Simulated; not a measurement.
# Calculations on MoHBrClF$_{5}$

## 1. Relaxation

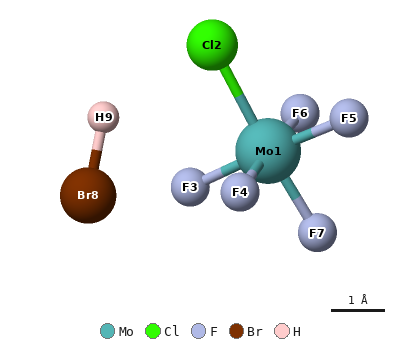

Starting structure of MoHBrClF5. Style: ball-and-stick. Shown at a tilt.

The run was meant to prepare an end point of a later path (reaction) calculation, from a guessed geometry; whether the relaxed structure still is that end point isn't judged here.

These are results of an electronic-structure code, RKS PBE/def2-SVP, not measurements.

Input
```yaml
crystal:
  periodic: [false, false, false]
  atoms:
    - { symbol: Mo, position_ang: [-0.128996, -0.123469, 0.005862] }
    - { symbol: Cl, position_ang: [-0.225357, -0.209368, 2.313812] }
    - { symbol: F, position_ang: [1.710735, -0.117259, -0.013951] }
    - { symbol: F, position_ang: [-0.169945, 1.715975, -0.032233] }
    - { symbol: F, position_ang: [-1.977808, -0.148144, -0.059481] }
    - { symbol: F, position_ang: [-0.114011, -1.972649, -0.051052] }
    - { symbol: F, position_ang: [-0.125356, -0.138305, -1.84259] }
    - { symbol: Br, position_ang: [2.314656, 2.37135, 1.285175] }
    - { symbol: H, position_ang: [1.585182, 1.610768, 2.360858] }
basis:
  gaussian: { orbitals: def2-SVP }
hamiltonian:
  xc: pbe
relax:
  f_tol: 0.03
  max_steps: 50
```

Launched with:
```bash
dft run input.yaml --threads 4 --pin off --max-ram 5120MiB --backend cpu --events-out ev --progress --plain --runs-dir out
```

Predict the outcome.

Over 7 geometry steps the energy falls by 26.6 kJ/mol. Largest force component: 1.3 eV/Å at the start, 0.022 eV/Å at the end. The largest move after the best rigid fit is that of Br8, 0.74 Å. By element the largest moves are Br 0.74 Å, H 0.44 Å, F 0.23 Å, Mo 0.19 Å, Cl 0.14 Å. Some distances before and after: Br8–H9 1.506 → 1.437 Å, Mo1–Cl2 2.312 → 2.299 Å, Mo1–F3 1.840 → 1.844 Å. Among the angles between lasting bonds that change: Cl2–Mo1–F7 176.6° → 179.4°, Cl2–Mo1–F3 93.0° → 90.8°.

History of the run:

| step | E − E(0), kJ/mol | largest force component, eV/Å |
| --- | --- | --- |
| 0 | 0.00 | 1.3182 |
| 1 | -18.52 | 0.4889 |
| 2 | -24.52 | 0.0962 |
| 3 | -25.87 | 0.2622 |
| 4 | -26.42 | 0.0891 |
| 5 | -26.50 | 0.0311 |
| 6 | -26.52 | 0.0197 |
| 7 | -26.56 | 0.0217 |

Final geometry:

```xyz
9

Mo   -0.2351   -0.2350   -0.1079
Cl   -0.1796   -0.1696    2.1899
F     1.6077   -0.2339   -0.1782
F    -0.2643    1.6072   -0.1847
F    -2.0818   -0.2648   -0.1000
F    -0.2334   -2.0819   -0.0922
F    -0.2674   -0.2749   -1.9574
Br    2.6830    2.7525    1.8081
H     1.8399    1.8892    2.5888
```

After the run, drawn alike:

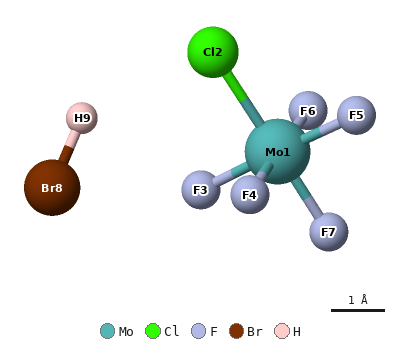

Limits of the set-up: the start holds two separate molecules, 2.6 Å apart at their closest, whose relative position is a soft coordinate and is computed without a dispersion correction.

## 2. Relaxation

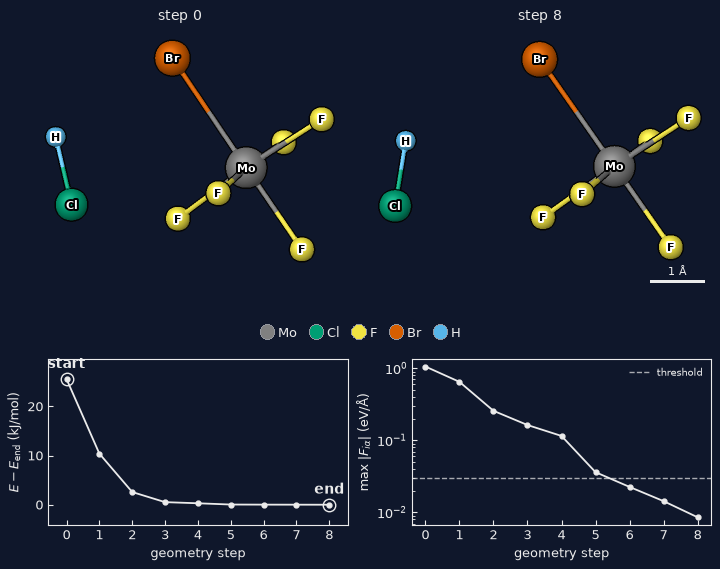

First and last geometry of a relaxation of MoHBrClF5, with the history of the run. The picture is a ball-and-stick view, seen at a tilt.

The run was meant to prepare an end point of a later path (reaction) calculation, from a guessed geometry; whether the relaxed structure still is that end point isn't judged here.

Computed with RKS PBE/def2-SVP.

Input file:
```yaml
crystal:
  periodic: [false, false, false]
  atoms:
    - { symbol: Mo, position_ang: [0.350133, 0.359516, -0.352961] }
    - { symbol: Cl, position_ang: [-0.371351, -0.42445, 3.020862] }
    - { symbol: F, position_ang: [1.829552, 0.045789, -1.424798] }
    - { symbol: F, position_ang: [0.014578, 1.844547, -1.408966] }
    - { symbol: F, position_ang: [-1.21042, 0.731398, 0.550228] }
    - { symbol: F, position_ang: [0.754349, -1.198245, 0.540697] }
    - { symbol: F, position_ang: [-0.67732, -0.655518, -1.525919] }
    - { symbol: Br, position_ang: [1.737915, 1.703082, 1.206428] }
    - { symbol: H, position_ang: [0.441665, 0.582781, 3.36083] }
basis:
  gaussian: { orbitals: def2-SVP }
hamiltonian:
  xc: pbe
relax:
  f_tol: 0.03
  max_steps: 50
```

Command:
```bash
dft run input.yaml --threads 4 --pin off --max-ram 5120MiB --backend cpu --events-out ev --progress --plain --runs-dir out
```

> Read the history and describe the run.

It converged. Over 8 geometry steps the energy falls by 25.6 kJ/mol. Largest force component: 1.1 eV/Å at the start, 0.0085 eV/Å at the end. The atom that moves furthest after the best rigid fit is Cl2 (0.71 Å). Largest moves by element: Cl 0.71 Å, H 0.22 Å, F 0.18 Å, Mo 0.16 Å, Br 0.15 Å. Some distances before and after: Mo1–Cl2 3.538 → 4.402 Å, Cl2–H9 1.338 → 1.298 Å, Mo1–Br8 2.482 → 2.455 Å, Mo1–F7 1.861 → 1.853 Å. Among the angles between lasting bonds that change: F5–Mo1–F6 96.8° → 91.0°, F3–Mo1–F5 173.9° → 177.7°, F5–Mo1–Br8 93.2° → 91.1°. The run took 33 s on 4 threads of Arm Neoverse V1 (shared host), peak memory 0.27 GiB.

Limits of the set-up: the start holds two separate molecules, 2.8 Å apart at their closest, whose relative position is a soft coordinate and is computed without a dispersion correction.

## 3. Path

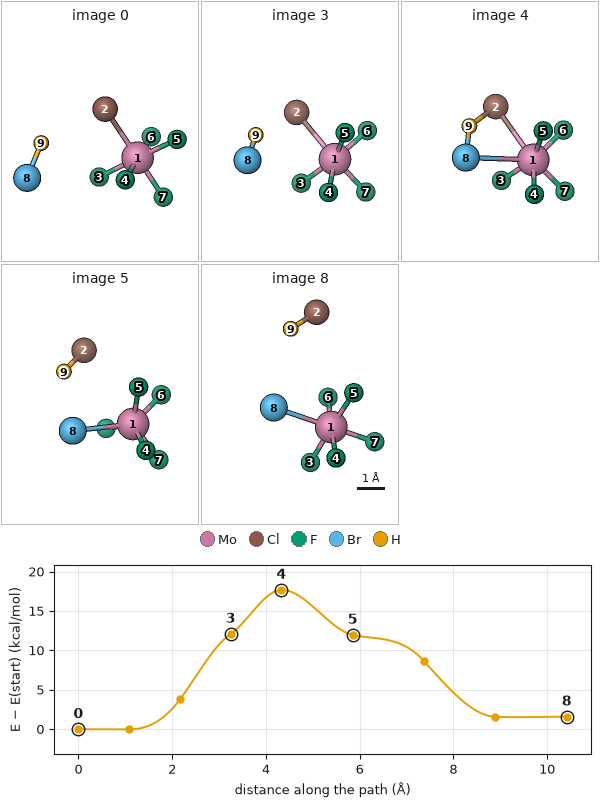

A search for the minimum-energy path of MoHBrClF5, made up at the start of MoClF5 and HBr by the nudged elastic band. Images are numbered from 0 (start) to 8 (end). A ball-and-stick model, seen at a tilt.

Computed with an electronic-structure code, RKS PBE/def2-SVP. Set-up: 7 movable images; climbing image; force threshold 0.05 eV/Å; iteration limit 60; starting path through a guess of the saddle point.

Q: What happens along the path, and what is the barrier?

A: Breaking: Br8–H9 (1.44 → 1.61 at the top → 3.08 Å), Mo1–Cl2 (2.30 → 2.59 at the top → 4.40 Å). Forming: Cl2–H9 (2.91 → 1.67 at the top → 1.30 Å), Mo1–Br8 (4.59 → 2.94 at the top → 2.46 Å). The highest point, image 4, lies 17.7 kcal/mol above the start and 16.1 kcal/mol above the end; the end is at +1.6 kcal/mol relative to the start. The band is converged.

Limits of the set-up: the start holds two separate molecules, 2.9 Å apart at their closest, whose relative position is a soft coordinate and is computed without a dispersion correction.
